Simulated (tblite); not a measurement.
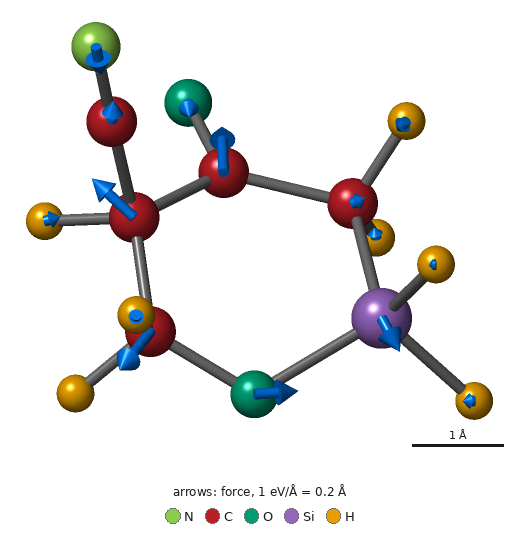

Starting geometry of C5H7NO2Si with the computed forces as blue arrows. The picture is a ball-and-stick view, seen from a free direction.

Computed with GFN2-xTB geometry optimisation, gas phase in tblite 0.8.0. 

Is this structure relaxed? If not, where do the atoms go?

Answer. It isn't relaxed: the largest force vector, on C atoms, is 4.22 eV/Å. The final displacements have little in common with the starting forces (cosine between the two patterns 0.10). After 125 geometry steps the energy has fallen by 27.2 kcal/mol. An O atom moves most after the best rigid fit: 1.44 Å. Largest moves by element: O 1.44 Å, H 0.96 Å, N 0.71 Å, C 0.39 Å, Si 0.04 Å. Some distances before and after: C–C 1.448 → 1.548 Å, C–Si 1.843 → 1.928 Å, C–C 1.463 → 1.539 Å, C–H 1.139 → 1.096 Å. Among the angles between lasting bonds that change: C–C–C 121.0° → 107.2°, O–Si–H 115.4° → 102.2°, C–C–C 126.3° → 113.8°. Among other motions, torsion angles change about O–Si by about 75°, C–O by about 75°, C–C by about 65°.

Time and hardware: the GFN2-xTB geometry optimisation behind this (16 atoms in its input) took 2.9 s of wall time on one thread of Intel Xeon at 2.5 GHz, with a peak memory of 0.18 GiB. The host was shared with other jobs.
